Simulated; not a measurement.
# Liquid KCl (104 atoms) by DFT dynamics, part 2 of 4

What local order and mobility does KCl (104 atoms) show in DFT dynamics?

Kohn-Sham DFT, PBE+D3(BJ), PAW (set soft_2), plane waves.

The cell: 52 K and 52 Cl. Only the Γ point is sampled, in a cell whose shortest periodic width is 16 Å.

So far. Step 3 (Brought to 1150 K): Over the second half of 740 fs the temperature averages 1093 K with swings of 68 K r.m.s. From first frame to last Cl has the largest mean square displacement, 2.0 Å² at the end; the farthest move is 3.61 Å. The run spans 0.74 ps, too short for its means to be equilibrium values.

## 4. Liquid at 1150 K

The hot cell is sampled with a Nosé–Hoover thermostat, which disturbs diffusion little, and with stress on.

Contents of input.yaml:

```yaml
crystal:
  lattice:
    - [16.3778, 0.0, 0.0]
    - [0.0, 16.3778, 0.0]
    - [0.0, 0.0, 16.3778]
  atoms:
    - { symbol: K, position: [0.22541, 0.20447, 0.78898] }
    - { symbol: K, position: [0.15904, 0.10391, 0.9707] }
    - { symbol: K, position: [0.69886, 0.42962, 0.26451] }
    - { symbol: K, position: [0.93877, 0.08349, 0.97076] }
    - { symbol: K, position: [0.45599, 0.05086, 0.43881] }
    - { symbol: K, position: [0.99875, 0.46167, 0.09961] }
    - { symbol: K, position: [0.55793, 0.49347, 0.65767] }
    - { symbol: K, position: [0.2421, 0.49884, 0.38611] }
    - { symbol: K, position: [0.41331, 0.92796, 0.93354] }
    - { symbol: K, position: [0.03678, 0.08889, 0.30957] }
    - { symbol: K, position: [0.36236, 0.71996, 0.83654] }
    - { symbol: K, position: [0.77708, 0.57679, 0.52128] }
    - { symbol: K, position: [0.47686, 0.4159, 0.85963] }
    - { symbol: K, position: [0.99643, 0.43046, 0.34] }
    - { symbol: K, position: [0.47822, 0.36576, 0.35168] }
    - { symbol: K, position: [0.7132, 0.97186, 0.23643] }
    - { symbol: K, position: [0.84534, 0.64973, 0.24263] }
    - { symbol: K, position: [0.94779, 0.11159, 0.69261] }
    - { symbol: K, position: [0.11542, 0.93314, 0.16527] }
    - { symbol: K, position: [0.7746, 0.55106, 0.8622] }
    - { symbol: K, position: [0.59443, 0.7639, 0.94845] }
    - { symbol: K, position: [0.50664, 0.58786, 0.38756] }
    - { symbol: K, position: [0.04726, 0.57982, 0.65926] }
    - { symbol: K, position: [0.46756, 0.16185, 0.96707] }
    - { symbol: K, position: [0.21872, 0.96359, 0.51301] }
    - { symbol: K, position: [0.78734, 0.79977, 0.77521] }
    - { symbol: K, position: [0.18598, 0.88341, 0.77696] }
    - { symbol: K, position: [0.37642, 0.66196, 0.16272] }
    - { symbol: K, position: [0.32155, 0.83596, 0.34941] }
    - { symbol: K, position: [0.10792, 0.6571, 0.25847] }
    - { symbol: K, position: [0.77988, 0.32226, 0.46656] }
    - { symbol: K, position: [0.94013, 0.83976, 0.44275] }
    - { symbol: K, position: [0.30488, 0.3104, 0.57221] }
    - { symbol: K, position: [0.67622, 0.31181, 0.98065] }
    - { symbol: K, position: [0.50755, 0.01088, 0.68519] }
    - { symbol: K, position: [0.59021, 0.56804, 0.05538] }
    - { symbol: K, position: [0.71136, 0.25646, 0.7481] }
    - { symbol: K, position: [0.64721, 0.80168, 0.45916] }
    - { symbol: K, position: [0.84034, 0.2576, 0.11949] }
    - { symbol: K, position: [0.3711, 0.37797, 0.1152] }
    - { symbol: K, position: [0.47177, 0.02936, 0.17058] }
    - { symbol: K, position: [0.79764, 0.01953, 0.51765] }
    - { symbol: K, position: [0.02571, 0.38177, 0.86053] }
    - { symbol: K, position: [0.03835, 0.30802, 0.57675] }
    - { symbol: K, position: [0.52534, 0.32351, 0.56468] }
    - { symbol: K, position: [0.32366, 0.59826, 0.5679] }
    - { symbol: K, position: [0.26234, 0.43597, 0.81313] }
    - { symbol: K, position: [0.91956, 0.81188, 0.00368] }
    - { symbol: K, position: [0.73601, 0.99079, 0.91717] }
    - { symbol: K, position: [0.17162, 0.3045, 0.18409] }
    - { symbol: K, position: [0.17003, 0.58652, 0.02302] }
    - { symbol: K, position: [0.27979, 0.19044, 0.33928] }
    - { symbol: Cl, position: [0.82568, 0.38511, 0.91027] }
    - { symbol: Cl, position: [0.65341, 0.12578, 0.57644] }
    - { symbol: Cl, position: [0.54073, 0.50963, 0.21252] }
    - { symbol: Cl, position: [0.32181, 0.36872, 0.29008] }
    - { symbol: Cl, position: [0.08609, 0.8495, 0.34069] }
    - { symbol: Cl, position: [0.15192, 0.49217, 0.22914] }
    - { symbol: Cl, position: [0.13762, 0.934, 0.96173] }
    - { symbol: Cl, position: [0.86591, 0.25733, 0.62913] }
    - { symbol: Cl, position: [0.15586, 0.32675, 0.7134] }
    - { symbol: Cl, position: [0.77148, 0.90291, 0.39516] }
    - { symbol: Cl, position: [0.56857, 0.24333, 0.16409] }
    - { symbol: Cl, position: [0.32059, 0.28653, 0.9396] }
    - { symbol: Cl, position: [0.55089, 0.95023, 0.05347] }
    - { symbol: Cl, position: [0.974, 0.6756, 0.08848] }
    - { symbol: Cl, position: [0.15611, 0.14011, 0.19889] }
    - { symbol: Cl, position: [0.29136, 0.13684, 0.62901] }
    - { symbol: Cl, position: [0.08221, 0.32114, 0.03623] }
    - { symbol: Cl, position: [0.38207, 0.56744, 0.74174] }
    - { symbol: Cl, position: [0.44208, 0.75349, 0.00982] }
    - { symbol: Cl, position: [0.35268, 0.07265, 0.05065] }
    - { symbol: Cl, position: [0.53824, 0.37557, 0.01636] }
    - { symbol: Cl, position: [0.90849, 0.44697, 0.52169] }
    - { symbol: Cl, position: [0.42377, 0.23075, 0.46326] }
    - { symbol: Cl, position: [0.57923, 0.19709, 0.84715] }
    - { symbol: Cl, position: [0.31765, 0.66748, 0.38193] }
    - { symbol: Cl, position: [0.15136, 0.49983, 0.52092] }
    [... 20 atom lines left out ...]
    - { symbol: Cl, position: [0.43592, 0.32818, 0.71217] }
    - { symbol: Cl, position: [0.77053, 0.1552, 0.99181] }
    - { symbol: Cl, position: [0.98687, 0.98351, 0.52996] }
    - { symbol: Cl, position: [0.90013, 0.00177, 0.17993] }
    - { symbol: Cl, position: [0.73574, 0.73797, 0.59836] }
    - { symbol: Cl, position: [0.10516, 0.29399, 0.39064] }
kpoints:
  mp_grid: { grid: [1, 1, 1] }
hamiltonian:
  xc: pbe
  dispersion: d3bj
scf:
  occupations: { method: fermi_dirac, width: 0.099 }
output:
  forces: true
  stress: true
md:
  timestep: 2
  n_steps: 1870
  ensemble: nvt_nose_hoover
  temperature: 1150
  initial_velocities: maxwell_boltzmann
  seed: 8569
```

The run is started by

```bash
> dft run input.yaml --threads 32 --pin off --max-ram 143360MiB --backend cuda --events-out ev --progress --plain --runs-dir out
```

Numbers of over 12 decimals in the logs are rounded to 6 here.

Log:

```text
[...]
Warning: output.stress: scf.convergence.dr2_threshold = 1e-7 eV (the SCF's general default) is looser than the 1.04e-8 eV advised for a printed stress (1e-10 eV for each atom of the cell: 104). What an SCF threshold leaves in a stress goes as its square root, and in the free energy as the threshold itself, and one threshold admits the most on a small cell: [...]
[...]
Crystal: 104 atoms, lattice volume = 4393.056 Å³
Basis set: ecut = 420 eV, 85735 PW (Γ), exchange–correlation on 240×240×240 points (8 copies of the dense FFT grid, shifted against one another)
Bands: 520, of which v1, the nominal top of the filled ones, is band 416 counted from 1 (415 counted from 0)
Symmetry: 1 space group operations
k-points: 1
[...]
SCF iter   1: F=—  HF=-136290.808605 eV  |F-HF|=—  |Δ(HF+E_count)|=         —  Δρ=8.66e-4  dr2=1.28e-1  ethr=1.77e-3  ⟨swp⟩=8.0  Hψ=2301  notcnv=0  defer=30
[...]
SCF iter   2: F=—  HF=-136290.796615 eV  |F-HF|=—  |Δ(HF+E_count)|=   1.20e-2  Δρ=3.89e-4  dr2=2.85e-2  ethr=1.53e-5  ⟨swp⟩=3.0  Hψ=962  notcnv=0  defer=30
[...]
SCF iter   8: F=-136290.787999 eV  HF=-136290.787999 eV  |F-HF|=3.78e-10  |Δ(HF+E_count)|=   4.59e-8  Δρ=3.94e-7  dr2=1.09e-8  ethr=1.20e-11  ⟨swp⟩=4.0  Hψ=1312  notcnv=0
SCF 1 converged in 8 iterations: F = -136290.787999 eV  dr2 = 1.09e-8
[...]
md step     0: t =     0.00 fs  T =  1150.0 K  F+E_penalty+E_count = -136290.78799936 eV  E_kin = 15.310847 eV  conserved = -136275.47715249 eV  P_inst = 0.1109 GPa  (8 SCF iters)
[... from here on, the SCF cycles and remarks between the steps are left out ...]
md step   171: t =   342.00 fs  T =  1128.0 K  F+E_penalty+E_count = -136289.50372047 eV  E_kin = 15.017766 eV  conserved = -136275.47627521 eV  P_inst = -0.2090 GPa  (3 SCF iters)
md step   380: t =   760.00 fs  T =  1203.1 K  F+E_penalty+E_count = -136289.68526667 eV  E_kin = 16.017750 eV  conserved = -136275.47583712 eV  P_inst = 0.0123 GPa  (6 SCF iters)
md step   589: t =  1178.00 fs  T =  1212.2 K  F+E_penalty+E_count = -136288.80115961 eV  E_kin = 16.139015 eV  conserved = -136275.47416934 eV  P_inst = 0.2817 GPa  (3 SCF iters)
md step   798: t =  1596.00 fs  T =  1114.2 K  F+E_penalty+E_count = -136288.46372849 eV  E_kin = 14.834781 eV  conserved = -136275.47583255 eV  P_inst = -0.0332 GPa  (2 SCF iters)
md step  1007: t =  2014.00 fs  T =  1237.7 K  F+E_penalty+E_count = -136292.12769708 eV  E_kin = 16.479044 eV  conserved = -136275.47703801 eV  P_inst = -0.2985 GPa  (3 SCF iters)
md step  1216: t =  2432.00 fs  T =  1187.3 K  F+E_penalty+E_count = -136289.72052816 eV  E_kin = 15.807998 eV  conserved = -136275.47619427 eV  P_inst = -0.0303 GPa  (2 SCF iters)
md step  1425: t =  2850.00 fs  T =  1016.5 K  F+E_penalty+E_count = -136289.75948762 eV  E_kin = 13.532931 eV  conserved = -136275.47668377 eV  P_inst = -0.1420 GPa  (2 SCF iters)
md step  1634: t =  3268.00 fs  T =  1174.8 K  F+E_penalty+E_count = -136289.92886878 eV  E_kin = 15.640801 eV  conserved = -136275.47632816 eV  P_inst = 0.0061 GPa  (2 SCF iters)
md step  1843: t =  3686.00 fs  T =  1051.2 K  F+E_penalty+E_count = -136288.54914997 eV  E_kin = 13.995031 eV  conserved = -136275.47599018 eV  P_inst = -0.1836 GPa  (3 SCF iters)
md step  1862: t =  3724.00 fs  T =  1116.4 K  F+E_penalty+E_count = -136288.29690762 eV  E_kin = 14.862869 eV  conserved = -136275.47595903 eV  P_inst = -0.1940 GPa  (3 SCF iters)
md step  1869: t =  3738.00 fs  T =  1172.7 K  F+E_penalty+E_count = -136288.57251832 eV  E_kin = 15.613299 eV  conserved = -136275.47623975 eV  P_inst = -0.1592 GPa  (3 SCF iters)
md step  1870: t =  3740.00 fs  T =  1181.5 K  F+E_penalty+E_count = -136288.62399337 eV  E_kin = 15.730761 eV  conserved = -136275.47643119 eV  P_inst = -0.1555 GPa  (6 SCF iters)
SCF converged after 6 iterations
Free energy (F): -136288.623993 eV
[...]
Internal energy: -136288.623980 eV  (E = F + TS)
E sigma→0 (E₀):  -136288.623987 eV
Entropy (-TS):   -0.000013 eV (-0.000 meV/atom)
Fermi energy:    1.828080 eV
[...]
--- Forces (eV/Å), atoms counted from 1 ---
[... 104 lines of forces left out ...]
  max |Σ_I F_I| component: 7.33e-5 eV/Å
--- Stress (GPa, compression-positive) ---
       -0.581907       0.116376      -0.154189
        0.116376      -0.760984       0.080721
       -0.154189       0.080721      -0.282124
  P = ⅓ Tr σ = -0.5417 GPa (-5.417 kbar)
--- MD trajectory: 1870 steps, t = 0.0 → 3740.0 fs ---
[...]
conserved energy: peak-to-peak 7.129e-3 eV (6.855e-5 eV/atom) over 3740.0 fs
```

The job ended after 17 min (1 × NVIDIA GB200 with 32 threads of Arm Neoverse V2, shared host; peak memory 1.7 GiB; 86 min of CPU time).

That memory is the host's.

The program notes that the SCF threshold is loose for the stress.

The trajectory, sampled:

| time (fs) | T (K) | potential (meV/atom) | conserved (meV/atom) |
| --- | --- | --- | --- |
| 0.0 | 1150 | 0.0 | 0.00 |
| 266.0 | 1376 | 6.5 | 0.01 |
| 494.0 | 1080 | 11.7 | 0.01 |
| 760.0 | 1203 | 10.6 | 0.01 |
| 988.0 | 1070 | -1.9 | 0.00 |
| 1254.0 | 1270 | 2.7 | -0.01 |
| 1482.0 | 1099 | -0.8 | 0.01 |
| 1748.0 | 1271 | 19.2 | 0.00 |
| 1976.0 | 1030 | 11.9 | 0.03 |
| 2242.0 | 1094 | -0.5 | 0.01 |
| 2470.0 | 1286 | 4.0 | 0.01 |
| 2736.0 | 1101 | -1.3 | 0.00 |
| 3002.0 | 1206 | 11.2 | 0.02 |
| 3252.0 | 1234 | 1.9 | 0.00 |
| 3496.0 | 1145 | 0.3 | 0.01 |
| 3740.0 | 1182 | 20.8 | 0.01 |

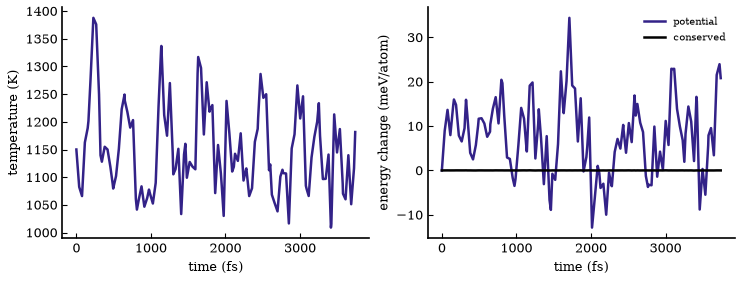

Temperature and energies against time.

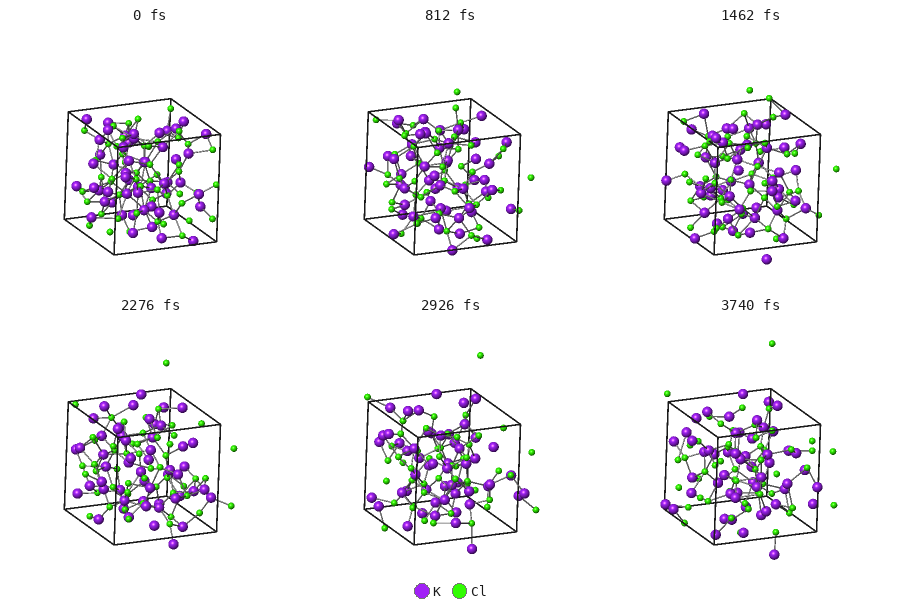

6 frames of the run. Bonds to atoms that aren't drawn are left out.

Mean square displacement from the first frame to the last: K 20 Å², Cl 23 Å².

Mean square displacement against time lag:

| time lag (fs) | Cl (Å²) | K (Å²) |
| --- | --- | --- |
| 2 | 3.2e-4 | 2.9e-4 |
| 234 | 1.54 | 1.53 |
| 390 | 2.47 | 2.45 |
| 624 | 3.81 | 3.79 |
| 858 | 5.18 | 5.17 |
| 1012 | 6.09 | 6.06 |
| 1246 | 7.54 | 7.20 |
| 1480 | 9.00 | 8.12 |
| 1636 | 9.94 | 8.80 |
| 1870 | 11.3 | 9.90 |

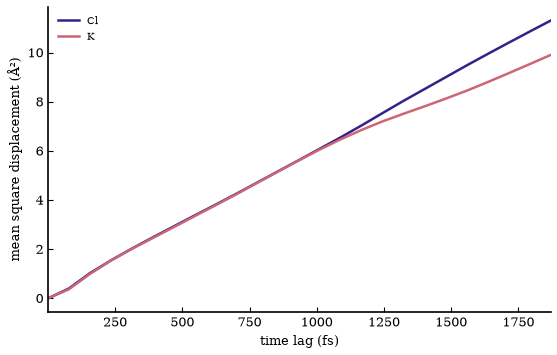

Mean square displacement against time lag.

The vibrational density of states has structure finer than the step of the table below, so its rows give means over 100 cm⁻¹, whole bins alone (the curve runs from 0 to 1498 cm⁻¹). Peaks (cm⁻¹: height): Cl 94.7: 3.53; K 50.1: 3.56.

From 1497 steps of 2.0 fs, resolution about 11 cm-1. Vibrational density of states against wavenumber; means over each step; values in 1e-3 per cm⁻¹:

| wavenumber (cm⁻¹) | Cl | K |
| --- | --- | --- |
| 100 | 2.83 | 2.65 |
| 200 | 0.839 | 0.701 |
| 300 | 0.106 | 0.0927 |
| 400 | 0.0199 | 0.0181 |
| 500 | 0.00380 | 0.00356 |
| 600 | 9.5e-4 | 8.9e-4 |
| 700 | 2.4e-4 | 2.2e-4 |

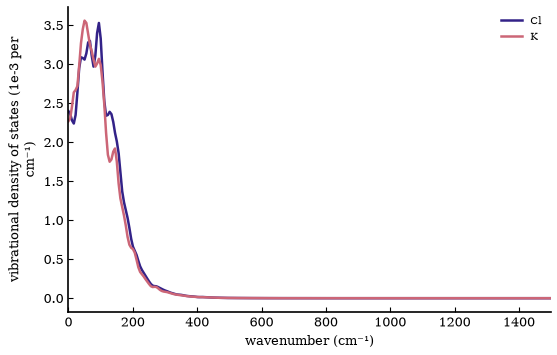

Vibrational density of states, plotted against wavenumber.

Over the second half of 3740 fs the temperature averages 1134 K with swings of 69 K r.m.s. The conserved energy stays within 0.069 meV/atom, peak to peak. From first frame to last Cl has the largest mean square displacement, 23 Å² at the end; the farthest move is 10.43 Å. By the end of the lags followed (1.87 ps), the least mobile element has a mean square displacement of 9.9 Å², still rising in step with time, as in a fluid. The slope of the later half of the mean square displacement gives diffusion coefficients of about 1.0e-4 cm²/s (Cl) and 7.4e-5 cm²/s (K); over so short a run these are rough. The vibrational density of states (Cl) has its highest peak at 94.7 cm⁻¹. The run spans 3.74 ps, short against slow rearrangements.

## 5. Distances and neighbours late in the run

The g(r) is a mean over the second half; what follows it is taken at the last frame.

Density 1.47 g/cm³, 42.24 Å³ an atom.

Mean of 13 frames. Pair distribution functions g(r), in bins of 0.2 Å:

| r (Å) | total | Cl-Cl | Cl-K | K-K |
| --- | --- | --- | --- | --- |
| 2.50 | 0.09 | 0.00 | 0.18 | 0.00 |
| 2.70 | 0.78 | 0.00 | 1.56 | 0.00 |
| 2.90 | 1.47 | 0.01 | 2.91 | 0.05 |
| 3.10 | 1.87 | 0.02 | 3.68 | 0.09 |
| 3.30 | 1.33 | 0.19 | 2.49 | 0.18 |
| 3.50 | 1.14 | 0.44 | 1.82 | 0.48 |
| 3.70 | 0.99 | 0.75 | 1.23 | 0.78 |
| 3.90 | 1.00 | 1.06 | 0.88 | 1.20 |
| 4.10 | 1.02 | 1.32 | 0.70 | 1.36 |
| 4.30 | 1.06 | 1.66 | 0.57 | 1.41 |
| 4.50 | 1.04 | 1.67 | 0.45 | 1.61 |
| 4.70 | 0.98 | 1.55 | 0.44 | 1.49 |
| 4.90 | 0.96 | 1.45 | 0.47 | 1.43 |
| 5.10 | 0.95 | 1.33 | 0.55 | 1.36 |
| 5.30 | 0.87 | 1.19 | 0.59 | 1.12 |
| 5.50 | 0.91 | 1.14 | 0.68 | 1.16 |
| 5.70 | 0.91 | 1.00 | 0.78 | 1.08 |
| 5.90 | 1.02 | 1.06 | 0.98 | 1.07 |
| 6.10 | 1.02 | 0.94 | 1.06 | 1.01 |
| 6.30 | 1.04 | 0.90 | 1.19 | 0.86 |
| 6.50 | 1.06 | 0.85 | 1.25 | 0.91 |
| 6.70 | 1.06 | 0.81 | 1.35 | 0.75 |
| 6.90 | 1.03 | 0.72 | 1.29 | 0.83 |
| 7.10 | 0.99 | 0.74 | 1.23 | 0.75 |
| 7.30 | 1.01 | 0.80 | 1.23 | 0.78 |
| 7.50 | 0.98 | 0.82 | 1.15 | 0.78 |
| 7.70 | 0.99 | 0.92 | 1.08 | 0.88 |
| 7.90 | 0.98 | 0.95 | 1.04 | 0.91 |

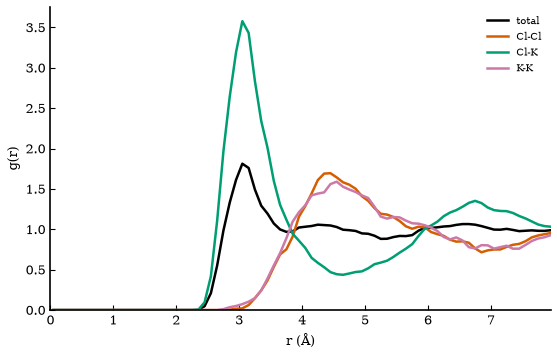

Pair distribution functions, lightly smoothed.

Bonds by pair of elements; cutoffs follow the first minimum of g(r), held within bounds set by covalent radii, and pairs that aren't listed don't count as bonded:

| pair A-B | cutoff (Å) | bonds | mean length (Å) | spread (Å) | shortest (Å) | B about A | A about B |
| --- | --- | --- | --- | --- | --- | --- | --- |
| Cl-K | 4.06 | 241 | 3.31 | 0.374 | 2.53 | 4.63 | 4.63 |

The cutoff for Cl-K falls short of the minimum of g(r), so counts run low and odd coordinations can be artefacts.

How many atoms have how many bonded neighbours:

| element | mean | 3 | 4 | 5 | 6 |
| --- | --- | --- | --- | --- | --- |
| Cl | 4.63 | 4 | 17 | 25 | 6 |
| K | 4.63 | 5 | 18 | 20 | 9 |

Bond angles (no mean is given where the spread exceeds 20°):

| angle | count | mean (°) | spread (°) |
| --- | --- | --- | --- |
| Cl-K-Cl | 458 | - | - |
| K-Cl-K | 454 | - | - |

Bond length by coordination (bonds to H left out):

| element | coordination | atoms | mean bond length (Å) |
| --- | --- | --- | --- |
| Cl | 3 | 4 | 3.25 |
| Cl | 4 | 17 | 3.27 |
| Cl | 5 | 25 | 3.32 |
| Cl | 6 | 6 | 3.40 |
| K | 3 | 5 | 3.12 |
| K | 4 | 18 | 3.25 |
| K | 5 | 20 | 3.33 |
| K | 6 | 9 | 3.41 |

First main peaks of g(r), for some of the pairs, lie near 3.0 Å (Cl-K). Bonds at K atoms with 3 neighbours average 3.12 Å, against 3.41 Å at those with 6.

[end of part 2 of 4]

[Logs are printed without paths, hosts, clocks, repeated set-up lines and the standing remarks that a program may print on its own settings, such as how far it seeks lower states.]

[Hosts, paths, dates, database ids (printed as entryN), source tags and the programs' standing remarks are cut or masked in the printed files.]
